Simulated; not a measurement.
## Run report: TaNH4Cl4, geometry relaxation

The run: geometry relaxation of TaNH4Cl4. Method and program: RKS PBE0-D4/def2-SVP.

The input holds or restrains some coordinates. It belongs to a series of runs on one base structure; here: pulled along the bonds that form and break, towards end A. Figures and captions count atoms from 1; the log counts them from 0 in places.

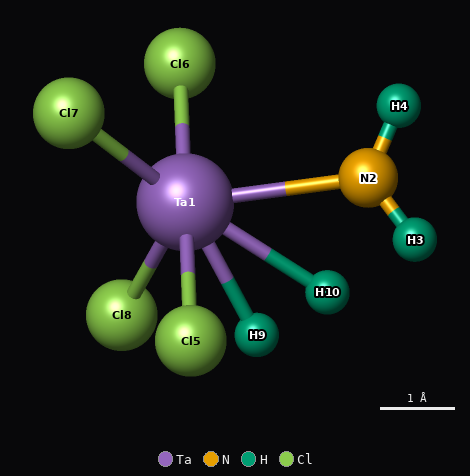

Figure 1. The structure as given in the input (ball-and-stick view, seen on its broad side; atoms are numbered from 1 in the order of the input). Sticks mark near contacts. Bond lengths as drawn: Cl–Ta 2.47 Å, H–N 1.06 Å, H–Ta 2.10 to 2.29 Å and N–Ta 2.51 Å.

**Input**
```yaml
crystal:
  periodic: [false, false, false]
  atoms:
    - { symbol: Ta, position_ang: [0.0, 0.0, 0.0] }
    - { symbol: "N", position_ang: [2.51, 0.0, 0.0] }
    - { symbol: H, position_ang: [3.04, -0.5118, 0.762] }
    - { symbol: H, position_ang: [3.04, 0.5118, -0.762] }
    - { symbol: Cl, position_ang: [0.0, 0.0, 2.47] }
    - { symbol: Cl, position_ang: [0.0, 0.0, -2.47] }
    - { symbol: Cl, position_ang: [-1.235, 2.139, 0.0] }
    - { symbol: Cl, position_ang: [-1.235, -2.139, 0.0] }
    - { symbol: H, position_ang: [0.6622, -1.6867, 1.0613] }
    - { symbol: H, position_ang: [1.7064, -1.2936, 0.814] }
basis:
  gaussian: { orbitals: def2-SVP }
hamiltonian:
  xc: pbe0
  dispersion: d4
relax:
  f_tol: 0.15
  max_steps: 25
  restrain:
    - { distance: [0, 8], at: 3.0, k: 30.0 }
    - { distance: [9, 1], at: 2.26, k: 30.0 }
    - { distance: [0, 1], at: 2.16, k: 30.0 }
    - { distance: [9, 8], at: 0.66, k: 30.0 }
```

Launch command:
```bash
dft run input.yaml --threads 4 --pin off --max-ram 5120MiB --backend cpu --events-out ev --progress --plain --runs-dir out
```

**What the program printed**
```
The last accepted step is kept in [file] (removed where the run ends without a failure and the disk answers)
Engine: dft, aarch64-unknown-linux-gnu
Functional definition: PBE0
  parameter a = 0.25
  parameter kappa = 0.804
  parameter beta = 0.06672455060314922
  exchange = (1 - a)*pbe_x(kappa = kappa, mu = beta*pi^2/3) + a*exact_x
  correlation = pbe_c(beta = beta)
1421 factors; integrals over basis functions are off by at most 2.7e-4 eV
mean field evaluation 1: about -53152.7843 eV, gradient 6.6e1 eV
mean field evaluation 2: about -52915.6867 eV, gradient 2.7e2 eV
mean field evaluation 4: about -53163.5847 eV, gradient 1.6e1 eV
mean field evaluation 8: about -53164.3047 eV, gradient 2.3e-1 eV
mean field evaluation 16: about -53164.3858 eV, gradient 7.5e-4 eV
mean field -53164.38582818 eV, -1953.7551430706 hartree, gradient 7.3e-6 eV, S^2 0.000000; 0 other end points of the search recorded, 0 dependent functions left out
the calculation of the forces begins
reference -53164.38587500 eV, -1953.7551447914 hartree; 46, 46 occupied and 92, 92 virtual orbitals, 1421 factors
relax step   1: F+E_penalty+E_count = -53164.68268804 eV  Δ(F+E_penalty+E_count) = +0.000e0 eV  max|allowed force component| = 3.870e0 eV/Å  E_restraint = 21.75021878 eV  max|allowed force component, restraints' pulls added| = 2.504e1 eV/Å  Δτ_max = 0.0000 Å  (36 SCF iters, accepted)
  distance Ta 0 - H 8 = 2.1000 Å
  distance H 9 - N 1 = 1.7268 Å
  distance Ta 0 - N 1 = 2.5100 Å
  distance H 9 - H 8 = 1.1428 Å
these checks for a lower state are left out or cut short: starts, cluster_reference, orbital_swaps, neighbouring_geometries, increment
1421 factors; integrals over basis functions are off by at most 3.7e-4 eV
mean field -53165.45393461 eV, -1953.7943952580 hartree, gradient 7.4e-5 eV, S^2 0.000000; 0 other end points of the search recorded, 0 dependent functions left out
[... from here on the field's lines of each further geometry are left out, up to the last ...]
relax step   2: F+E_penalty+E_count = -53165.75490988 eV  Δ(F+E_penalty+E_count) = -1.072e0 eV  max|allowed force component| = 2.714e0 eV/Å  E_restraint = 9.21411007 eV  max|allowed force component, restraints' pulls added| = 1.424e1 eV/Å  Δτ_max = 0.1949 Å  (43 SCF iters, accepted)
relax step   3: F+E_penalty+E_count = -53166.47149475 eV  Δ(F+E_penalty+E_count) = -7.166e-1 eV  max|allowed force component| = 3.415e0 eV/Å  E_restraint = 2.18107966 eV  max|allowed force component, restraints' pulls added| = 7.906e0 eV/Å  Δτ_max = 0.1942 Å  (41 SCF iters, accepted)
relax step   4: F+E_penalty+E_count = -53167.48498091 eV  Δ(F+E_penalty+E_count) = -1.013e0 eV  max|allowed force component| = 3.088e0 eV/Å  E_restraint = 0.38118049 eV  max|allowed force component, restraints' pulls added| = 3.795e0 eV/Å  Δτ_max = 0.1947 Å  (40 SCF iters, accepted)
relax step   5: F+E_penalty+E_count = -53168.48646703 eV  Δ(F+E_penalty+E_count) = -1.001e0 eV  max|allowed force component| = 1.605e0 eV/Å  E_restraint = 0.17025658 eV  max|allowed force component, restraints' pulls added| = 1.703e0 eV/Å  Δτ_max = 0.1961 Å  (39 SCF iters, accepted)
relax step   6: F+E_penalty+E_count = -53168.81682068 eV  Δ(F+E_penalty+E_count) = -3.304e-1 eV  max|allowed force component| = 2.094e0 eV/Å  E_restraint = 0.16002266 eV  max|allowed force component, restraints' pulls added| = 1.149e0 eV/Å  Δτ_max = 0.2000 Å  (40 SCF iters, accepted)
relax step   7: F+E_penalty+E_count = -53169.00282645 eV  Δ(F+E_penalty+E_count) = -1.860e-1 eV  max|allowed force component| = 2.169e0 eV/Å  E_restraint = 0.19211498 eV  max|allowed force component, restraints' pulls added| = 8.610e-1 eV/Å  Δτ_max = 0.2000 Å  (33 SCF iters, accepted)
relax step   8: F+E_penalty+E_count = -53169.05686188 eV  Δ(F+E_penalty+E_count) = -5.404e-2 eV  max|allowed force component| = 2.283e0 eV/Å  E_restraint = 0.16020131 eV  max|allowed force component, restraints' pulls added| = 4.139e-1 eV/Å  Δτ_max = 0.1995 Å  (39 SCF iters, accepted)
relax step   9: F+E_penalty+E_count = -53169.08360362 eV  Δ(F+E_penalty+E_count) = -2.674e-2 eV  max|allowed force component| = 2.305e0 eV/Å  E_restraint = 0.15770111 eV  max|allowed force component, restraints' pulls added| = 1.788e-1 eV/Å  Δτ_max = 0.2000 Å  (34 SCF iters, accepted)
relax step  10: F+E_penalty+E_count = -53169.12230804 eV  Δ(F+E_penalty+E_count) = -3.870e-2 eV  max|allowed force component| = 2.309e0 eV/Å  E_restraint = 0.21921716 eV  max|allowed force component, restraints' pulls added| = 2.019e0 eV/Å  Δτ_max = 0.1968 Å  (33 SCF iters, rejected (line search))
relax step  11: F+E_penalty+E_count = -53169.09449089 eV  Δ(F+E_penalty+E_count) = -1.089e-2 eV  max|allowed force component| = 2.307e0 eV/Å  E_restraint = 0.15324261 eV  max|allowed force component, restraints' pulls added| = 1.617e-1 eV/Å  Δτ_max = 0.0980 Å  (34 SCF iters, accepted)
relax step  12: F+E_penalty+E_count = -53169.11339522 eV  Δ(F+E_penalty+E_count) = -1.890e-2 eV  max|allowed force component| = 2.247e0 eV/Å  E_restraint = 0.16298455 eV  max|allowed force component, restraints' pulls added| = 5.920e-1 eV/Å  Δτ_max = 0.0969 Å  (35 SCF iters, accepted)
the calculation of the forces begins
reference -53168.79779462 eV, -1953.9172798468 hartree; 46, 46 occupied and 92, 92 virtual orbitals, 1421 factors
relax step  13: F+E_penalty+E_count = -53169.10807340 eV  Δ(F+E_penalty+E_count) = +5.322e-3 eV  max|allowed force component| = 2.227e0 eV/Å  E_restraint = 0.14182167 eV  max|allowed force component, restraints' pulls added| = 2.660e-2 eV/Å  Δτ_max = 0.1500 Å  (33 SCF iters, accepted)
  distance Ta 0 - H 8 = 3.0035 Å
  distance H 9 - N 1 = 2.2706 Å
  distance Ta 0 - N 1 = 2.0847 Å
  distance H 9 - H 8 = 0.7205 Å
1421 factors; integrals over basis functions are off by at most 6.1e-4 eV
mean field evaluation 128: about -53168.7977 eV, gradient 3.6e-3 eV
```

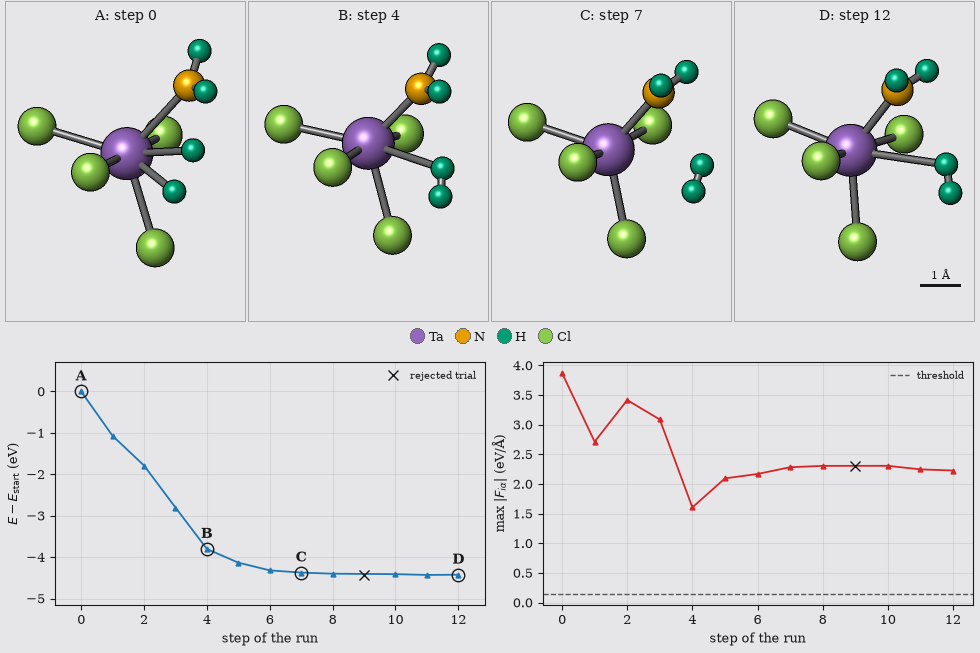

Figure 2. Frames of the restrained relaxation (ball-and-stick view, seen at a tilt) above the curves, on which the letters mark them (the first geometry is step 0 here and step 1 in the log).

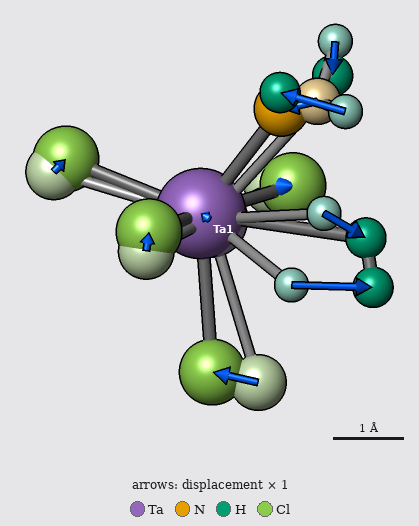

Figure 3. Start (faint) and end (solid) with the displacements as blue arrows, at true length (ball-and-stick view, seen at a tilt). The two geometries are laid on each other by the best rigid fit. After 12 geometry steps the energy has fallen by 4.425 eV. The largest force component goes from 3.9 to 2.2 eV/Å. The line search rejected the trial step at point 9 (counted from 0) and went back. The largest move after the best rigid fit is that of H9, 1.18 Å. Largest moves by element: H 1.18 Å, Cl 0.68 Å, N 0.54 Å, Ta 0.16 Å. Distances before and after: Ta1–H9 2.100 → 3.003 Å, Ta1–H10 2.291 → 2.733 Å, Ta1–N2 2.510 → 2.085 Å, H9–H10 1.143 → 0.721 Å. New bonds form: H9–H10 (1.14 → 0.72 Å). Bonds break: Ta1–H9 (2.10 → 3.00 Å). Among the angles that change: Cl6–Ta1–H10 110.8° → 84.3°, Cl7–Ta1–H10 149.5° → 166.5°, Cl5–Ta1–Cl6 180.0° → 163.1°. (Atoms are counted from 1 in the order of the input.)

```
mean field -53168.79774793 eV, -1953.9172781309 hartree, gradient 1.6e-5 eV, S^2 0.000000; 1 other end points of the search recorded, 0 dependent functions left out
the calculation of the forces begins
reference -53168.79779462 eV, -1953.9172798468 hartree; 46, 46 occupied and 92, 92 virtual orbitals, 1421 factors
Total energy: -53169.10812009 eV, -1953.9286840975 hartree
Atom 0 at     0.005154     0.127427     0.056311 Å, force     2.222843     0.249188     0.090601 eV/Å
Atom 1 at     2.081098     0.294906     0.148200 Å, force    -2.227098     0.133827    -0.157278 eV/Å
Atom 2 at     2.595826     0.382435     1.018516 Å, force     0.004221     0.010141     0.026596 eV/Å
Atom 3 at     2.684457     0.161826    -0.657132 Å, force     0.007621    -0.000959    -0.017485 eV/Å
Atom 4 at     0.167534     0.258016     2.370738 Å, force     0.004589     0.007309    -0.002572 eV/Å
Atom 5 at     0.429196    -0.347426    -2.179661 Å, force     0.006741    -0.008682     0.004699 eV/Å
Atom 6 at    -1.013581     2.130858    -0.270614 Å, force    -0.003411     0.012687    -0.004075 eV/Å
Atom 7 at    -1.553767    -1.576334     0.187311 Å, force    -0.010057     0.001219     0.003471 eV/Å
Atom 8 at     1.339307    -2.494396     0.662057 Å, force    -0.982989    -1.539648     0.308047 eV/Å
Atom 9 at     1.753376    -1.917611     0.539573 Å, force     0.977539     1.134919    -0.252004 eV/Å
Dipole moment:     0.438468     0.031479     0.025957 e Å
```

**Trajectory as extended XYZ (Å, eV, eV/Å), 11 of the 13 frames kept, from step=1 to step=13**
```
10
Properties=species:S:1:pos:R:3:forces:R:3 step=1 energy=-53164.68269
Ta    0.0000    0.0000    0.0000    2.9597  -1.4051   0.5697
N     2.5100    0.0000    0.0000   -2.7239   0.2663   0.1282
H     3.0400   -0.5118    0.7620   -0.1421   1.4749  -1.4055
H     3.0400    0.5118   -0.7620   -0.6220  -1.0932   1.3027
Cl    0.0000    0.0000    2.4700   -0.6118   0.9346  -1.1005
Cl    0.0000    0.0000   -2.4700    0.1252   0.0737   2.1319
Cl   -1.2350    2.1390    0.0000    1.2280  -2.1797   0.0728
Cl   -1.2350   -2.1390    0.0000    0.3638   1.9092  -0.2852
H     0.6622   -1.6867    1.0613    3.2933   1.0927  -0.9877
H     1.7064   -1.2936    0.8140   -3.8703  -1.0734  -0.4264
10
Properties=species:S:1:pos:R:3:forces:R:3 step=2 energy=-53165.75491
Ta    0.0457    0.1167   -0.0739    2.7136  -2.4060   1.9096
N     2.4618    0.0579   -0.0218   -2.5166  -0.2500   0.6939
H     3.0263   -0.4903    0.7378   -1.2606   1.7042  -2.0189
H     3.0363    0.5084   -0.7598   -0.4002  -0.3974   0.7262
Cl   -0.0056    0.0097    2.4551   -0.4638   0.8944  -1.6754
Cl    0.0015    0.0015   -2.4549    0.1224   0.2004   1.4621
Cl   -1.2256    2.1233    0.0003    1.0696  -1.4816  -0.1862
Cl   -1.2276   -2.1143   -0.0030    0.7209   2.3866  -0.3513
H     0.8073   -1.7981    1.1283    2.2696   0.9111  -0.9324
H     1.5684   -1.3950    0.8672   -2.2548  -1.5619   0.3723
10
Properties=species:S:1:pos:R:3:forces:R:3 step=3 energy=-53166.47149
Ta    0.1041    0.2291   -0.1257    2.3985  -3.4151   2.6655
N     2.3783    0.1261   -0.0520   -1.8893  -0.8124   1.2621
H     2.9774   -0.4530    0.6901   -1.9808   1.8772  -2.0290
H     3.0244    0.5126   -0.7532   -0.4873  -0.0353   0.1956
Cl   -0.0128    0.0288    2.4119   -0.1644   0.7933  -1.9690
Cl    0.0042    0.0081   -2.4347    0.1420   0.2401   0.6594
Cl   -1.2065    2.1063   -0.0086    0.5686  -0.3231  -0.2701
Cl   -1.2062   -2.0555   -0.0115    0.9359   2.5312  -0.4005
H     0.9236   -1.9304    1.1995   -0.5769  -0.8129   0.2371
H     1.5021   -1.5526    0.9595    1.0538  -0.0431  -0.3511
10
Properties=species:S:1:pos:R:3:forces:R:3 step=5 energy=-53168.48647
Ta    0.1306    0.2172   -0.0847    1.3106  -1.6047   0.8138
N     2.2078    0.1567   -0.0575   -0.5116  -0.1736   0.3940
H     2.8138   -0.3328    0.6549   -1.2406   0.7615  -0.6095
H     2.8977    0.5000   -0.7475   -0.8942  -0.0198   0.0337
Cl   -0.0134    0.1305    2.2648    0.1289   0.2536  -0.2735
Cl    0.0307    0.0384   -2.3849    0.2382   0.2797  -0.2073
Cl   -1.1414    2.1142   -0.0555    0.1959   0.2575  -0.2408
Cl   -1.1374   -1.8084   -0.0610    0.3787   0.9282  -0.0560
H     1.1254   -2.2388    1.3215   -0.7103  -1.1159   0.5922
H     1.5747   -1.7572    1.0252    1.1044   0.4336  -0.4466
10
Properties=species:S:1:pos:R:3:forces:R:3 step=6 energy=-53168.81682
Ta    0.0609    0.1501   -0.0616    2.0942  -0.0146   0.2422
N     2.1396    0.1787   -0.0221   -1.1589  -0.1079  -0.1032
H     2.7202   -0.1880    0.7562   -0.6963   0.4919  -0.4233
H     2.7830    0.3830   -0.8088   -0.8100  -0.0921   0.3690
Cl   -0.0406    0.1315    2.2713    0.1228   0.1421  -0.0523
Cl    0.0660    0.0771   -2.3844    0.2078   0.0969  -0.0174
Cl   -0.9926    2.1923   -0.0946    0.0658  -0.0639  -0.0916
Cl   -1.1678   -1.8173   -0.0544   -0.0593   0.1767  -0.0750
H     1.2242   -2.2710    1.2881   -0.8558  -1.1349   0.6966
H     1.6958   -1.8167    0.9857    1.0896   0.5057  -0.5452
10
Properties=species:S:1:pos:R:3:forces:R:3 step=7 energy=-53169.00283
Ta    0.0212    0.1453   -0.0474    2.1689   0.2649   0.1774
N     2.0914    0.1855    0.0292   -1.6993  -0.0033  -0.2016
H     2.6426   -0.0570    0.8604   -0.3794   0.3022  -0.2477
H     2.7041    0.2677   -0.7866   -0.3360  -0.0141   0.1148
Cl    0.0700    0.1959    2.2751    0.0279   0.0193   0.0903
Cl    0.1726    0.0688   -2.3622    0.2059   0.0120  -0.0629
Cl   -1.0175    2.1879   -0.1351   -0.0240  -0.0425  -0.0243
Cl   -1.2471   -1.7807   -0.0309   -0.1012   0.0670  -0.0120
H     1.2797   -2.2718    1.2394   -0.7430  -0.8656   0.7835
H     1.7715   -1.9218    0.8333    0.8802   0.2599  -0.6174
10
Properties=species:S:1:pos:R:3:forces:R:3 step=8 energy=-53169.05686
Ta   -0.0050    0.1536   -0.0027    2.2831   0.2087  -0.1331
N     2.0725    0.1779    0.0323   -2.0075   0.2435   0.1529
H     2.6122    0.1335    0.8995   -0.1589   0.0822  -0.2612
H     2.6503    0.1121   -0.8037   -0.1067   0.0488   0.1255
Cl    0.1368    0.2053    2.3096    0.0653   0.0500   0.0909
Cl    0.3578    0.0416   -2.2931   -0.0385  -0.0582  -0.1519
Cl   -1.0977    2.1521   -0.1521   -0.0197   0.0502   0.0226
Cl   -1.3673   -1.6965   -0.0152   -0.0661  -0.0363  -0.0131
H     1.3143   -2.2984    1.1470   -1.0396  -1.0734   0.9588
H     1.8147   -1.9615    0.7536    1.0886   0.4843  -0.7914
10
Properties=species:S:1:pos:R:3:forces:R:3 step=9 energy=-53169.08360
Ta   -0.0004    0.1475    0.0122    2.3055   0.2840   0.0374
N     2.0776    0.1923    0.0839   -2.2401   0.3005  -0.1076
H     2.6053    0.2319    0.9522   -0.0453   0.0209  -0.0636
H     2.6631    0.1254   -0.7432   -0.0121   0.0180   0.0185
Cl    0.1485    0.2892    2.3288    0.0273  -0.0289  -0.0297
Cl    0.3644   -0.0523   -2.2775    0.0084  -0.0481   0.0028
Cl   -1.0882    2.1417   -0.1913   -0.0093   0.0355  -0.0106
Cl   -1.3996   -1.6756    0.0616   -0.0589  -0.0438   0.0084
H     1.3004   -2.3939    0.9718   -1.0687  -1.2010   0.7139
H     1.8174   -1.9866    0.6767    1.0931   0.6629  -0.5695
10
Properties=species:S:1:pos:R:3:forces:R:3 step=11 energy=-53169.09449
Ta    0.0009    0.1389    0.0255    2.3067   0.3187   0.0331
N     2.0792    0.2243    0.1024   -2.2666   0.2481  -0.1178
H     2.6029    0.2680    0.9722   -0.0176   0.0262  -0.0467
H     2.6660    0.1629   -0.7239    0.0041  -0.0078   0.0219
Cl    0.1577    0.2767    2.3410    0.0115  -0.0225  -0.0214
Cl    0.3859   -0.1446   -2.2527   -0.0021  -0.0256   0.0168
Cl   -1.0573    2.1434   -0.2149    0.0023  -0.0118  -0.0084
Cl   -1.4423   -1.6539    0.0988   -0.0601  -0.0307   0.0138
H     1.3044   -2.4296    0.8950   -1.0208  -1.2834   0.6205
H     1.7913   -1.9664    0.6317    1.0426   0.7887  -0.5117
10
Properties=species:S:1:pos:R:3:forces:R:3 step=12 energy=-53169.11340
Ta    0.0109    0.1297    0.0367    2.1681   0.3015   0.0252
N     2.0885    0.2621    0.1220   -2.2467   0.1599  -0.1866
H     2.6053    0.3432    0.9936   -0.0036  -0.0118  -0.0712
H     2.6796    0.1480   -0.6972    0.0012   0.0277   0.0753
Cl    0.1721    0.2491    2.3513    0.0039   0.0228   0.0047
Cl    0.3995   -0.2164   -2.2335    0.0249  -0.0509   0.0690
Cl   -1.0438    2.1288   -0.2403    0.0312  -0.0245   0.0293
Cl   -1.4961   -1.6186    0.1365    0.0024   0.0098  -0.0155
H     1.3122   -2.4711    0.8077   -0.7760  -1.1582   0.3887
H     1.7604   -1.9352    0.5984    0.7947   0.7238  -0.3190
10
Properties=species:S:1:pos:R:3:forces:R:3 step=13 energy=-53169.10807
Ta    0.0052    0.1274    0.0563    2.2228   0.2492   0.0906
N     2.0811    0.2949    0.1482   -2.2271   0.1338  -0.1573
H     2.5958    0.3824    1.0185    0.0042   0.0101   0.0266
H     2.6845    0.1618   -0.6571    0.0076  -0.0010  -0.0175
Cl    0.1675    0.2580    2.3707    0.0046   0.0073  -0.0026
Cl    0.4292   -0.3474   -2.1797    0.0067  -0.0087   0.0047
Cl   -1.0136    2.1309   -0.2706   -0.0034   0.0127  -0.0041
Cl   -1.5538   -1.5763    0.1873   -0.0101   0.0012   0.0035
H     1.3393   -2.4944    0.6621   -0.9830  -1.5396   0.3080
H     1.7534   -1.9176    0.5396    0.9775   1.1349  -0.2520
```

**Summary**

```csv
quantity,value
outcome,converged under the restraints of the input
total energy,−53169.1081 eV
mean-field energy,−53168.7978 eV
"largest force (length of the vector) at the end, held atoms and coordinates included",2.239 eV/Å
hardware,"4 threads of Arm Neoverse V2, 24 GiB of memory available, shared host"
wall time,53 s (CPU time 3.3 min)
peak memory,0.41 GiB
```
